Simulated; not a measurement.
## Electronic structure of CH5O3Ta (SMILES [CH3][Ta](=[O])([OH])[OH]) in real space

Input

```
crystal:
  periodic: [false, false, false]
  atoms:
    - {symbol: C, position_ang: [-0.309989, -1.360707, -0.693157]}
    - {symbol: Ta, position_ang: [0.242124, 0.453081, 0.347132]}
    - {symbol: O, position_ang: [1.546543, -0.011114, 1.368034]}
    - {symbol: O, position_ang: [-1.262259, 1.018620, 1.370094]}
    - {symbol: O, position_ang: [0.808713, 1.722184, -0.955873]}
    - {symbol: H, position_ang: [-0.606178, -2.137978, 0.017822]}
    - {symbol: H, position_ang: [0.536290, -1.747544, -1.268986]}
    - {symbol: H, position_ang: [-1.144030, -1.184629, -1.380266]}
    - {symbol: H, position_ang: [-1.393209, 1.079032, 2.316377]}
    - {symbol: H, position_ang: [1.665096, 2.117854, -1.118076]}
basis:
  gaussian: {orbitals: def2-TZVPP}
hamiltonian: {xc: pbe0, dispersion: d4}
output: {orbitals: {seedname: orbitals}}
```

Run with:

```sh
dft run in.yaml --threads 4 --pin off --events-out ev --progress --plain --max-ram 10444MiB
```

Geometry: PBE0-D4/def2-TZVP; core potentials replace the inner electrons of Ta.

These are results of an electronic-structure code, RKS PBE0-D4/def2-TZVPP, not measurements.

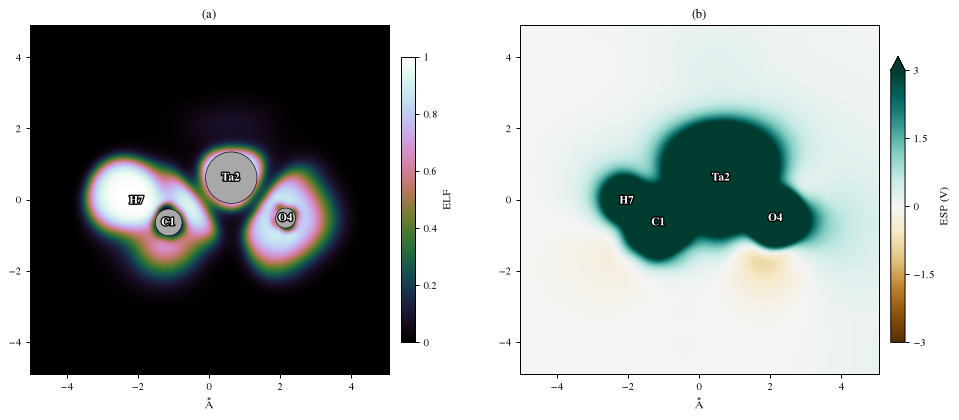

Figure 1. (a) electron localisation function; (b) electrostatic potential on the plane of atoms Ta2, C1 and H7. Grey discs cover the atomic cores in the ELF map.

Question: Interpret the plot.

Answer: The section cuts through C, Ta, O and H sites.
C–Ta (2.16 Å): the ELF peaks at about 0.95 in the valence shell of C, 0.7 Å from its nucleus, and is about 0.55 at the midpoint.
Ta–O (1.91 Å): the ELF peaks at about 0.85 in the valence shell of O, 0.6 Å from its nucleus, and drops to about 0.25 between the two atoms.
C–H (1.09 Å): the ELF climbs to about 1 towards the hydrogen, as it does in any bond to H: an ordinary covalent bond to hydrogen.
In this plane, outside the dense part of the molecule, the potential is most negative (−0.8 V) near O4.

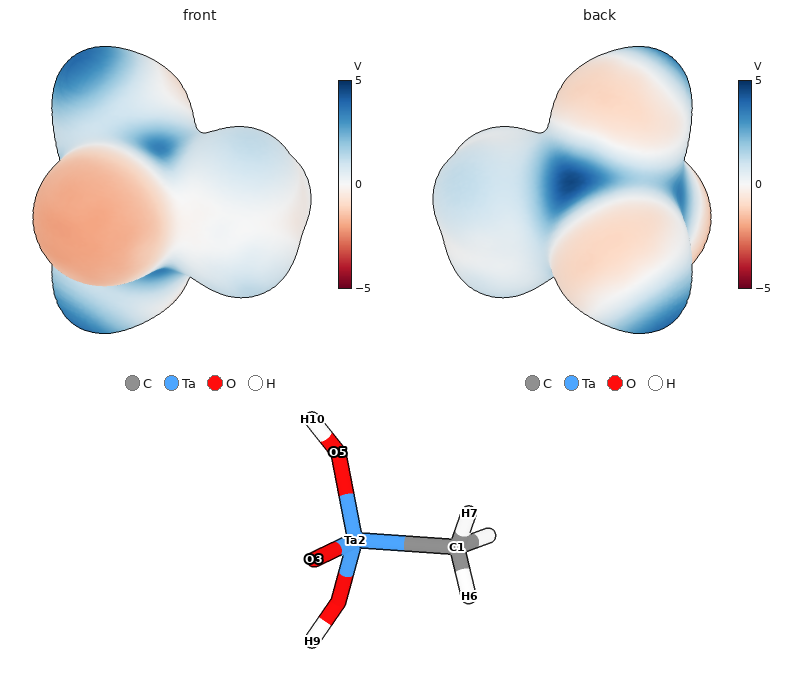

Figure 2. The molecular electrostatic potential painted on the density surface at 0.004 e/bohr³, seen from the front and from behind; the colour scale runs from red (negative) to blue (positive). The bare structure is drawn below in the same view.

Question: Which sites attract a positive test charge, and which a negative one?

Answer: A positive charge is drawn to the negative regions and a negative charge to the positive ones. The most negative region (about −2.0 V) lies over O3, the most positive (about +4.2 V) over Ta2. O3 is a likely acceptor of a hydrogen bond.

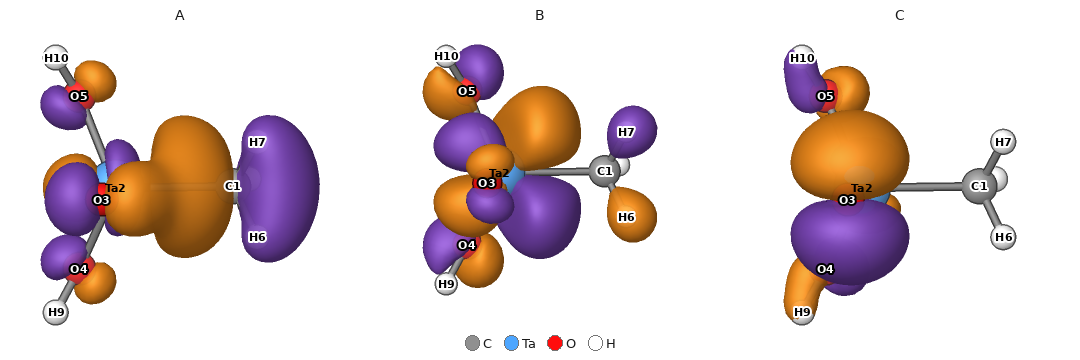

Figure 3. Three frontier orbitals at ±0.1 Å⁻³ᐟ² (orange and purple are the two phases), in no order.

Question: Which picture is the HOMO−1, the HOMO and the LUMO?

Answer: C is the HOMO−1 (−9.21 eV). It lies mainly on O3 (about 70 %) and Ta2 (about 20 %). A is the HOMO (−8.32 eV). By Hirshfeld shares it lies mainly on C1 (about 45 %), Ta2 (about 25 %) and O3 (about 10 %). B is the LUMO (−0.65 eV). Its weight (Hirshfeld) is mainly on Ta2 (about 65 %), O4 (about 10 %) and O5 (about 10 %).

Question: What is the HOMO–LUMO gap?

Answer: 7.67 eV between the orbital energies.

Cost: a run of the PBE0-D4/def2-TZVPP single point behind this (10 atoms in its input) took 3.5 s of wall time on 4 threads of Arm Neoverse V1. The host was shared, so the time is rough. The program was a development build.
